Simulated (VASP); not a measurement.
# ScInTeSe: geometry relaxation (part 1 of 5)

The run: geometry relaxation of ScInTeSe (P4/mmm, 4 atoms in the cell). Method and program: Kohn-Sham DFT of a periodic cell, PBE, VASP PAW PBE potentials, recommended, no spin polarisation (VASP 6.6.1).

The structure was built on a prototype by a generator; it need not be a known phase.

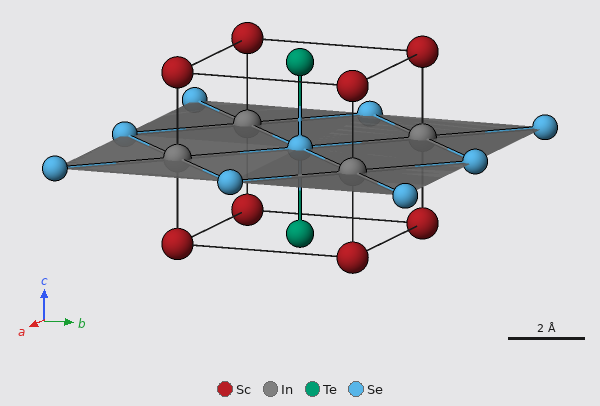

**Figure 1.** The input geometry (polyhedral view of the cell of the calculation, seen slightly off an axis; polyhedra are completed across the faces of the cell).

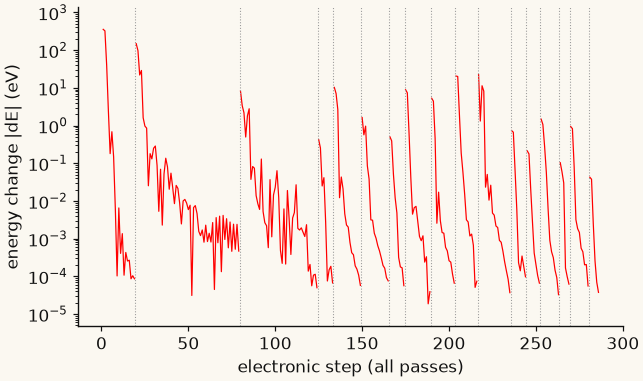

**Figure 2.** Convergence of the self-consistent field: energy change |dE| against the electronic step. Each stretch between dotted lines is the SCF of one geometry step of a relaxation. The 17 ionic steps take 6 to 60 electronic steps each. The density is held fixed in the first few steps, and dE rises again when its update begins.

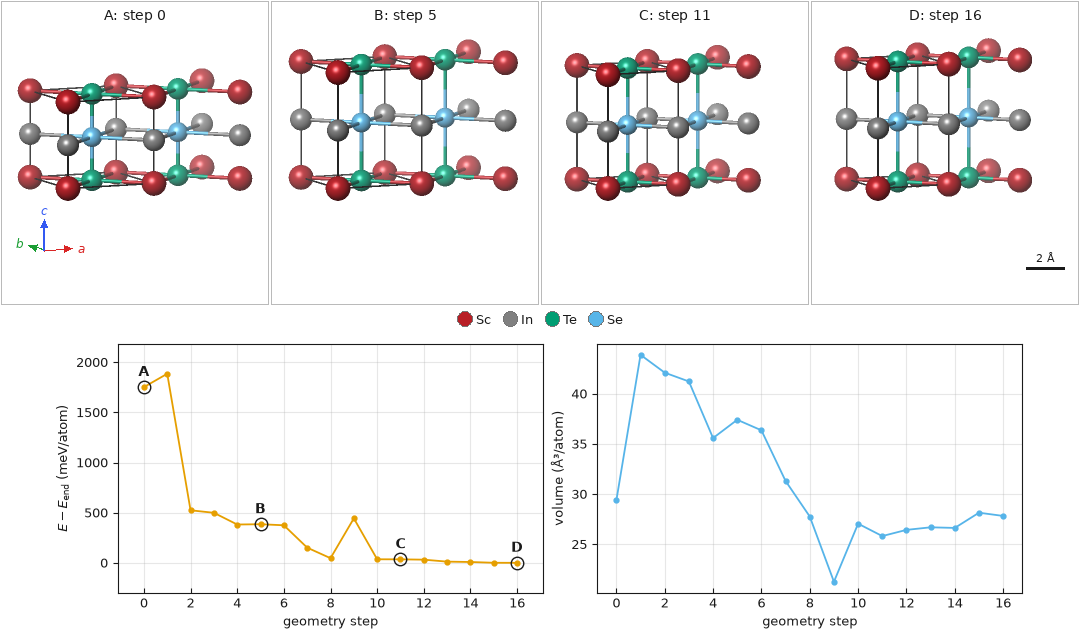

**Figure 3.** Frames of the relaxation (ball-and-stick view of the cell of the calculation, repeated 2 × 1 × 1, seen slightly off an axis) above the curves, on which the letters mark them (steps are counted from 0).

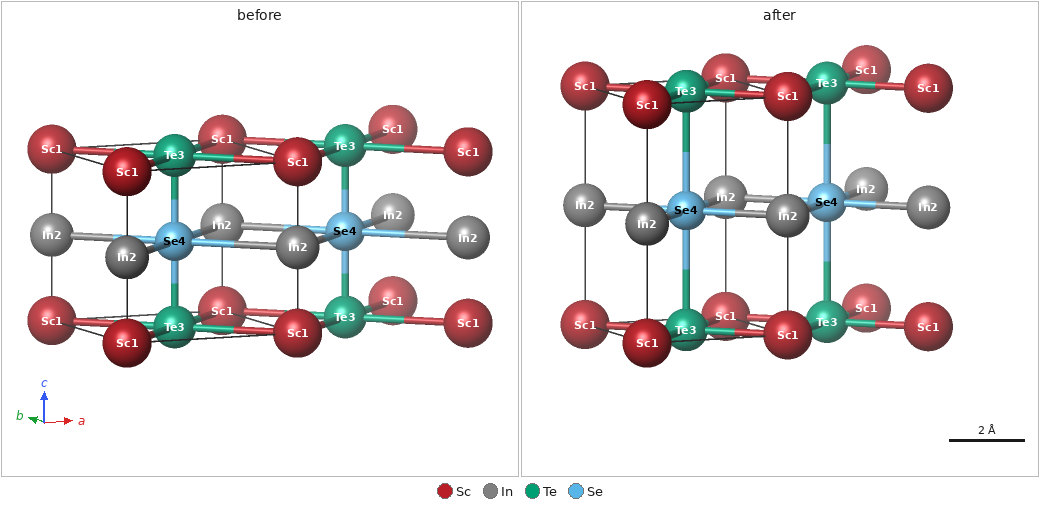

**Figure 4.** Before (left) and after (right) the relaxation, at one scale (ball-and-stick view of the cell of the calculation, repeated 2 × 1 × 1, seen slightly off an axis). No atom moves by more than 0.005 Å relative to the cell. Cell: a = b 5.022 → 4.143 Å (−17.5 %), c 4.660 → 6.483 Å (+39.1 %). Volume −5.3 %. Distances before and after: Te3–Se4 2.330 → 3.242 Å, Sc1–Te3 3.551 → 2.929 Å, In2–Se4 3.551 → 2.929 Å. Bonds break: Te3–Se4 (2.33 → 3.24 Å). The space group stays P4/mmm (No. 123). After 16 geometry steps the energy has fallen by 1752 meV per atom. All forces vanish by symmetry, so only the cell relaxes. (Atoms are counted from 1 in the order of the input.)

These pictures come from the run below.

INCAR
```
PREC = Normal ; ENCUT = 520
EDIFF = 1E-4 ; ISMEAR = 0
SIGMA = 0.15 ; LREAL = False
LASPH = True ; NELM = 60
ALGO = Fast ; ISIF = 3
LWAVE = False ; LCHARG = False
GGA = PE ; IBRION = 2
NSW = 24 ; EDIFFG = -0.08
```

KPOINTS
```
Automatic mesh
0
Gamma
  3 3 3
```

POSCAR
```
ScInTeSe
1.0
    5.0215119800      0.0000000000      0.0000000000
    0.0000000000      5.0215119800      0.0000000000
    0.0000000000      0.0000000000      4.6600663200
Sc In Te Se
1 1 1 1
Direct
    0.0000000000      0.0000000000      0.0000000000
    0.0000000000      0.0000000000      0.5000000000
    0.5000000000      0.5000000000      0.0000000000
    0.5000000000      0.5000000000      0.5000000000
```

Run as:
```bash
cat potpaw_PBE.64/Sc_sv/POTCAR potpaw_PBE.64/In_d/POTCAR potpaw_PBE.64/Te/POTCAR potpaw_PBE.64/Se/POTCAR > POTCAR
mpirun -np 1 vasp_std > vasp.out
```

OSZICAR
```
N       E                     dE             d eps       ncg     rms          rms(c)
DAV:   1     0.355455704254E+03    0.35546E+03   -0.15808E+04   264   0.164E+03
DAV:   2     0.313549779773E+02   -0.32410E+03   -0.32044E+03   264   0.473E+02
DAV:   3    -0.821102468760E+01   -0.39566E+02   -0.38660E+02   376   0.160E+02
DAV:   4    -0.105793646139E+02   -0.23683E+01   -0.22858E+01   360   0.387E+01
DAV:   5    -0.107590526342E+02   -0.17969E+00   -0.17775E+00   428   0.105E+01    0.153E+01
RMM:   6    -0.100741259865E+02    0.68493E+00   -0.27251E+00   309   0.133E+01    0.844E+00
RMM:   7    -0.992641333766E+01    0.14771E+00   -0.91134E-01   334   0.642E+00    0.501E+00
RMM:   8    -0.992048325781E+01    0.59301E-02   -0.52812E-01   338   0.519E+00    0.113E+00
RMM:   9    -0.992038075406E+01    0.10250E-03   -0.99946E-02   327   0.330E+00    0.515E-01
RMM:  10    -0.992689946123E+01   -0.65187E-02   -0.80028E-02   376   0.151E+00    0.322E-01
RMM:  11    -0.992730591493E+01   -0.40645E-03   -0.23665E-02   349   0.890E-01    0.268E-01
RMM:  12    -0.992866226724E+01   -0.13564E-02   -0.17423E-02   271   0.516E-01    0.218E-01
RMM:  13    -0.992855499717E+01    0.10727E-03   -0.73697E-03   304   0.641E-01    0.121E-01
RMM:  14    -0.992898548546E+01   -0.43049E-03   -0.61593E-03   240   0.364E-01    0.557E-02
RMM:  15    -0.992924070227E+01   -0.25522E-03   -0.26260E-03   234   0.203E-01    0.921E-02
RMM:  16    -0.992950846107E+01   -0.26776E-03   -0.27775E-03   214   0.164E-01    0.976E-02
RMM:  17    -0.992959472692E+01   -0.86266E-04   -0.12714E-03   194   0.135E-01    0.795E-02
RMM:  18    -0.992969833453E+01   -0.10361E-03   -0.12462E-03   206   0.196E-01    0.439E-02
RMM:  19    -0.992978438396E+01   -0.86049E-04   -0.74326E-04   194   0.125E-01
   1 F= -.99297844E+01 E0= -.98910331E+01  d E =-.992978E+01
       N       E                     dE             d eps       ncg     rms          rms(c)
DAV:   1    -0.158231847790E+03   -0.14830E+03   -0.42741E+03   318   0.859E+02    0.280E+02
RMM:   2    -0.611871651929E+02    0.97045E+02   -0.69435E+02   347   0.278E+02    0.136E+02
RMM:   3    -0.392847176601E+02    0.21902E+02   -0.93946E+01   350   0.127E+02    0.891E+01
RMM:   4    -0.104131637138E+02    0.28872E+02   -0.89158E+01   297   0.814E+01    0.382E+01
RMM:   5    -0.120170329309E+02   -0.16039E+01   -0.18197E+01   383   0.319E+01    0.452E+01
RMM:   6    -0.110493378714E+02    0.96770E+00   -0.17892E+01   324   0.212E+01    0.669E+01
RMM:   7    -0.101971271613E+02    0.85221E+00   -0.11261E+01   352   0.127E+01    0.469E+01
RMM:   8    -0.102223916005E+02   -0.25264E-01   -0.14905E+01   337   0.144E+01    0.285E+01
RMM:   9    -0.104019284891E+02   -0.17954E+00   -0.41237E+00   407   0.101E+01    0.334E+01
RMM:  10    -0.102714841021E+02    0.13044E+00   -0.10948E+00   383   0.528E+00    0.262E+01
RMM:  11    -0.100215409528E+02    0.24994E+00    0.37434E-01   338   0.403E+00    0.219E+01
RMM:  12    -0.973584023736E+01    0.28570E+00    0.14061E+00   357   0.337E+00    0.198E+01
RMM:  13    -0.964863765200E+01    0.87203E-01   -0.48583E-01   368   0.486E+00    0.125E+01
RMM:  14    -0.964333411654E+01    0.53035E-02    0.23307E-01   357   0.315E+00    0.118E+01
RMM:  15    -0.971260397833E+01   -0.69270E-01   -0.11230E-01   351   0.270E+00    0.109E+01
RMM:  16    -0.971031855324E+01    0.22854E-02    0.57216E-01   335   0.243E+00    0.109E+01
RMM:  17    -0.976244896572E+01   -0.52130E-01   -0.31309E-01   377   0.260E+00    0.721E+00
RMM:  18    -0.962666371318E+01    0.13579E+00   -0.10168E-01   372   0.246E+00    0.381E+00
RMM:  19    -0.954671975057E+01    0.79944E-01    0.13983E-01   342   0.183E+00    0.198E+00
RMM:  20    -0.952627655718E+01    0.20443E-01    0.70878E-02   326   0.154E+00    0.181E+00
RMM:  21    -0.947173304303E+01    0.54544E-01   -0.13731E-01   351   0.151E+00    0.139E+00
RMM:  22    -0.944920178849E+01    0.22531E-01    0.17947E-01   326   0.141E+00    0.137E+00
RMM:  23    -0.945768646607E+01   -0.84847E-02   -0.74755E-04   292   0.121E+00    0.147E+00
RMM:  24    -0.943188725273E+01    0.25799E-01   -0.52169E-01   395   0.211E+00    0.117E+00
RMM:  25    -0.941046201618E+01    0.21425E-01    0.24425E-01   313   0.150E+00    0.136E+00
RMM:  26    -0.941919880754E+01   -0.87368E-02   -0.49417E-02   291   0.120E+00    0.121E+00
RMM:  27    -0.942165351747E+01   -0.24547E-02    0.24263E-03   280   0.109E+00    0.115E+00
RMM:  28    -0.943163095631E+01   -0.99774E-02   -0.77073E-02   271   0.108E+00    0.116E+00
RMM:  29    -0.942065855614E+01    0.10972E-01    0.11168E-01   330   0.123E+00    0.898E-01
RMM:  30    -0.942943046375E+01   -0.87719E-02   -0.60998E-02   377   0.117E+00    0.670E-01
RMM:  31    -0.942353601510E+01    0.58944E-02    0.22736E-02   296   0.106E+00    0.549E-01
RMM:  32    -0.943122137603E+01   -0.76854E-02   -0.36771E-02   321   0.109E+00    0.444E-01
RMM:  33    -0.943119027390E+01    0.31102E-04   -0.38568E-03   303   0.104E+00    0.261E-01
RMM:  34    -0.942452644926E+01    0.66638E-02    0.22545E-02   302   0.986E-01    0.314E-01
RMM:  35    -0.941700408699E+01    0.75224E-02    0.72370E-02   275   0.919E-01    0.298E-01
RMM:  36    -0.942163387030E+01   -0.46298E-02   -0.25757E-02   265   0.839E-01    0.228E-01
RMM:  37    -0.942007449617E+01    0.15594E-02    0.14702E-02   237   0.822E-01    0.152E-01
RMM:  38    -0.942127773501E+01   -0.12032E-02   -0.11283E-02   206   0.783E-01    0.164E-01
RMM:  39    -0.941957835236E+01    0.16994E-02    0.10958E-02   237   0.803E-01    0.177E-01
RMM:  40    -0.942038336832E+01   -0.80502E-03   -0.84659E-03   210   0.794E-01    0.205E-01
RMM:  41    -0.941810559398E+01    0.22778E-02    0.21651E-02   198   0.760E-01    0.180E-01
RMM:  42    -0.941894164556E+01   -0.83605E-03   -0.86519E-03   193   0.747E-01    0.178E-01
RMM:  43    -0.941755310995E+01    0.13885E-02    0.14459E-02   235   0.778E-01    0.131E-01
RMM:  44    -0.941836531074E+01   -0.81220E-03   -0.82257E-03   220   0.774E-01    0.127E-01
RMM:  45    -0.941569461711E+01    0.26707E-02    0.21981E-02   208   0.754E-01    0.942E-02
RMM:  46    -0.941573943027E+01   -0.44813E-04   -0.23690E-03   198   0.743E-01    0.910E-02
RMM:  47    -0.941212653532E+01    0.36129E-02    0.34463E-02   209   0.727E-01    0.857E-02
RMM:  48    -0.941290569508E+01   -0.77916E-03   -0.10267E-02   224   0.729E-01    0.719E-02
RMM:  49    -0.940896003835E+01    0.39457E-02    0.37338E-02   200   0.730E-01    0.719E-02
RMM:  50    -0.940909320571E+01   -0.13317E-03   -0.28590E-03   196   0.694E-01    0.625E-02
RMM:  51    -0.940496040128E+01    0.41328E-02    0.40061E-02   196   0.687E-01    0.712E-02
RMM:  52    -0.940591190147E+01   -0.95150E-03   -0.10588E-02   197   0.673E-01    0.526E-02
RMM:  53    -0.940253360973E+01    0.33783E-02    0.32373E-02   193   0.673E-01    0.594E-02
RMM:  54    -0.940310392488E+01   -0.57032E-03   -0.71138E-03   180   0.647E-01    0.556E-02
RMM:  55    -0.940034264174E+01    0.27613E-02    0.26198E-02   167   0.644E-01    0.638E-02
RMM:  56    -0.940080362763E+01   -0.46099E-03   -0.57122E-03   142   0.627E-01    0.681E-02
RMM:  57    -0.939838631146E+01    0.24173E-02    0.23118E-02   132   0.622E-01    0.764E-02
RMM:  58    -0.939890995220E+01   -0.52364E-03   -0.61112E-03   130   0.610E-01    0.883E-02
RMM:  59    -0.939651470668E+01    0.23952E-02    0.22696E-02   139   0.606E-01    0.901E-02
RMM:  60    -0.939698219455E+01   -0.46749E-03   -0.51897E-03   127   0.597E-01
   2 F= -.93969822E+01 E0= -.93569339E+01  d E =0.532802E+00
       N       E                     dE             d eps       ncg     rms          rms(c)
DAV:   1    -0.175763989700E+02   -0.81799E+01   -0.99963E+01   336   0.754E+01    0.898E+00
RMM:   2    -0.142110350427E+02    0.33654E+01   -0.13629E+01   294   0.294E+01    0.397E+00
RMM:   3    -0.163871377039E+02   -0.21761E+01   -0.20447E+01   326   0.203E+01    0.113E+01
RMM:   4    -0.158915530151E+02    0.49558E+00   -0.38224E+00   353   0.119E+01    0.120E+01
RMM:   5    -0.177046488467E+02   -0.18131E+01   -0.42034E+00   372   0.613E+00    0.187E+01
RMM:   6    -0.149181883863E+02    0.27865E+01   -0.17966E+00   335   0.918E+00    0.418E+00
RMM:   7    -0.148809059477E+02    0.37282E-01   -0.78425E-01   343   0.404E+00    0.235E+00
RMM:   8    -0.147990271802E+02    0.81879E-01   -0.45782E-01   329   0.333E+00    0.124E+00
RMM:   9    -0.148728520130E+02   -0.73825E-01   -0.49566E-01   350   0.413E+00    0.174E+00
RMM:  10    -0.148866961869E+02   -0.13844E-01   -0.15052E-01   361   0.168E+00    0.178E+00
RMM:  11    -0.148950791563E+02   -0.83830E-02   -0.10167E-01   316   0.975E-01    0.181E+00
RMM:  12    -0.149010306901E+02   -0.59515E-02   -0.51003E-02   302   0.755E-01    0.183E+00
RMM:  13    -0.150303152840E+02   -0.12928E+00   -0.22543E-01   382   0.221E+00    0.253E+00
RMM:  14    -0.150355557274E+02   -0.52404E-02   -0.51597E-02   313   0.832E-01    0.258E+00
RMM:  15    -0.150382090571E+02   -0.26533E-02   -0.32565E-02   266   0.549E-01    0.262E+00
RMM:  16    -0.150404123771E+02   -0.22033E-02   -0.25001E-02   282   0.478E-01    0.264E+00
RMM:  17    -0.150409879812E+02   -0.57560E-03   -0.18741E-02   300   0.476E-01    0.264E+00
RMM:  18    -0.150042675646E+02    0.36720E-01   -0.23672E-02   367   0.777E-01    0.249E+00
RMM:  19    -0.150053846102E+02   -0.11170E-02   -0.88216E-03   288   0.419E-01    0.250E+00
RMM:  20    -0.149909710171E+02    0.14414E-01   -0.84875E-03   291   0.316E-01    0.243E+00
RMM:  21    -0.149679564549E+02    0.23015E-01   -0.68657E-03   289   0.333E-01    0.231E+00
RMM:  22    -0.149046050801E+02    0.63351E-01   -0.34395E-02   339   0.845E-01    0.187E+00
RMM:  23    -0.148923411610E+02    0.12264E-01   -0.12356E-02   298   0.519E-01    0.173E+00
RMM:  24    -0.148918560884E+02    0.48507E-03   -0.78538E-03   249   0.305E-01    0.169E+00
RMM:  25    -0.148916352974E+02    0.22079E-03   -0.50279E-03   237   0.231E-01    0.167E+00
RMM:  26    -0.148977801638E+02   -0.61449E-02   -0.26517E-03   217   0.185E-01    0.171E+00
RMM:  27    -0.148979918362E+02   -0.21167E-03   -0.27994E-03   189   0.137E-01    0.170E+00
RMM:  28    -0.148790875314E+02    0.18904E-01   -0.81918E-03   296   0.393E-01    0.149E+00
RMM:  29    -0.148757697669E+02    0.33178E-02   -0.45645E-03   281   0.322E-01    0.142E+00
RMM:  30    -0.148761499643E+02   -0.38020E-03   -0.31418E-03   224   0.217E-01    0.140E+00
RMM:  31    -0.148726338790E+02    0.35161E-02   -0.46713E-03   276   0.288E-01    0.133E+00
RMM:  32    -0.148677286490E+02    0.49052E-02   -0.30181E-03   282   0.298E-01    0.121E+00
RMM:  33    -0.148409155920E+02    0.26813E-01   -0.44701E-02   346   0.932E-01    0.498E-01
RMM:  34    -0.148390443246E+02    0.18713E-02   -0.16887E-02   321   0.585E-01    0.304E-01
RMM:  35    -0.148407367816E+02   -0.16925E-02   -0.51068E-03   261   0.339E-01    0.358E-01
RMM:  36    -0.148426692168E+02   -0.19324E-02   -0.32314E-03   242   0.259E-01    0.422E-01
RMM:  37    -0.148441475615E+02   -0.14783E-02   -0.18355E-03   236   0.210E-01    0.464E-01
RMM:  38    -0.148430071975E+02    0.11404E-02   -0.22685E-03   224   0.178E-01    0.387E-01
RMM:  39    -0.148406649207E+02    0.23423E-02   -0.50056E-03   266   0.320E-01    0.183E-01
RMM:  40    -0.148405276031E+02    0.13732E-03   -0.32725E-03   220   0.220E-01    0.114E-01
RMM:  41    -0.148407341694E+02   -0.20657E-03   -0.21063E-03   209   0.168E-01    0.938E-02
RMM:  42    -0.148407902967E+02   -0.56127E-04   -0.26487E-03   219   0.151E-01    0.288E-02
RMM:  43    -0.148408979762E+02   -0.10768E-03   -0.12203E-03   181   0.137E-01    0.169E-02
RMM:  44    -0.148410113791E+02   -0.11340E-03   -0.11582E-03   185   0.933E-02    0.145E-02
RMM:  45    -0.148410612730E+02   -0.49894E-04   -0.57349E-04   153   0.861E-02
   3 F= -.14841061E+02 E0= -.14807590E+02  d E =-.491128E+01
       N       E                     dE             d eps       ncg     rms          rms(c)
DAV:   1    -0.152627472850E+02   -0.42174E+00   -0.11220E+01   306   0.395E+01    0.311E+00
RMM:   2    -0.150094814877E+02    0.25327E+00   -0.53526E-01   273   0.953E+00    0.150E+00
RMM:   3    -0.149845625602E+02    0.24919E-01   -0.26892E-01   307   0.408E+00    0.140E+00
RMM:   4    -0.149431679304E+02    0.41395E-01   -0.13230E-01   313   0.307E+00    0.488E-01
RMM:   5    -0.149404028996E+02    0.27650E-02   -0.18268E-02   323   0.155E+00    0.212E-01
RMM:   6    -0.149404781710E+02   -0.75271E-04   -0.85552E-03   323   0.584E-01    0.978E-02
RMM:   7    -0.149406268577E+02   -0.14869E-03   -0.25997E-03   281   0.441E-01    0.438E-02
RMM:   8    -0.149408113964E+02   -0.18454E-03   -0.20534E-03   237   0.229E-01    0.362E-02
RMM:   9    -0.149408781770E+02   -0.66781E-04   -0.77380E-04   195   0.187E-01
   4 F= -.14940878E+02 E0= -.14902918E+02  d E =-.501109E+01
       N       E                     dE             d eps       ncg     rms          rms(c)
DAV:   1    -0.251948944298E+02   -0.10254E+02   -0.44193E+02   300   0.243E+02    0.205E+01
RMM:   2    -0.181273453131E+02    0.70675E+01   -0.31155E+01   307   0.573E+01    0.998E+00
RMM:   3    -0.154781693162E+02    0.26492E+01   -0.11074E+01   301   0.303E+01    0.386E+00
RMM:   4    -0.154659921359E+02    0.12177E-01   -0.24991E+00   357   0.152E+01    0.274E+00
RMM:   5    -0.154229017907E+02    0.43090E-01   -0.46717E-01   327   0.702E+00    0.194E+00
RMM:   6    -0.154020209864E+02    0.20881E-01   -0.20375E-01   354   0.313E+00    0.122E+00
RMM:   7    -0.154065722298E+02   -0.45512E-02   -0.77966E-02   349   0.247E+00    0.550E-01
RMM:   8    -0.154042748434E+02    0.22974E-02   -0.32011E-02   378   0.120E+00    0.217E-01
RMM:   9    -0.154062961958E+02   -0.20214E-02   -0.23235E-02   331   0.678E-01    0.229E-01
RMM:  10    -0.154070890589E+02   -0.79286E-03   -0.82205E-03   280   0.434E-01    0.172E-01
RMM:  11    -0.154075132954E+02   -0.42424E-03   -0.48236E-03   257   0.345E-01    0.898E-02
RMM:  12    -0.154078873691E+02   -0.37407E-03   -0.41108E-03   233   0.241E-01    0.445E-02
RMM:  13    -0.154080774273E+02   -0.19006E-03   -0.21237E-03   212   0.178E-01    0.350E-02
RMM:  14    -0.154082326326E+02   -0.15521E-03   -0.16697E-03   199   0.146E-01    0.301E-02
RMM:  15    -0.154083401287E+02   -0.10750E-03   -0.11497E-03   183   0.110E-01    0.408E-02
RMM:  16    -0.154083975318E+02   -0.57403E-04   -0.71744E-04   176   0.100E-01
   5 F= -.15408398E+02 E0= -.15383203E+02  d E =-.547861E+01
       N       E                     dE             d eps       ncg     rms          rms(c)
DAV:   1    -0.170388070791E+02   -0.16305E+01   -0.58534E+01   312   0.999E+01    0.971E+00
RMM:   2    -0.164721988410E+02    0.56661E+00   -0.47278E+00   285   0.293E+01    0.499E+00
RMM:   3    -0.155091275718E+02    0.96307E+00   -0.19453E+00   302   0.133E+01    0.203E+00
RMM:   4    -0.154238220000E+02    0.85306E-01   -0.43622E-01   329   0.572E+00    0.119E+00
RMM:   5    -0.153858927003E+02    0.37929E-01   -0.22314E-01   325   0.348E+00    0.327E-01
RMM:   6    -0.153890430209E+02   -0.31503E-02   -0.74809E-02   360   0.201E+00    0.209E-01
```

Cost: the PBE cell relaxation behind this (4 atoms in its input) took 2.3 min of wall time on one MPI rank of Intel Xeon 6975P-C (Granite Rapids). The host was shared, so the time is rough.
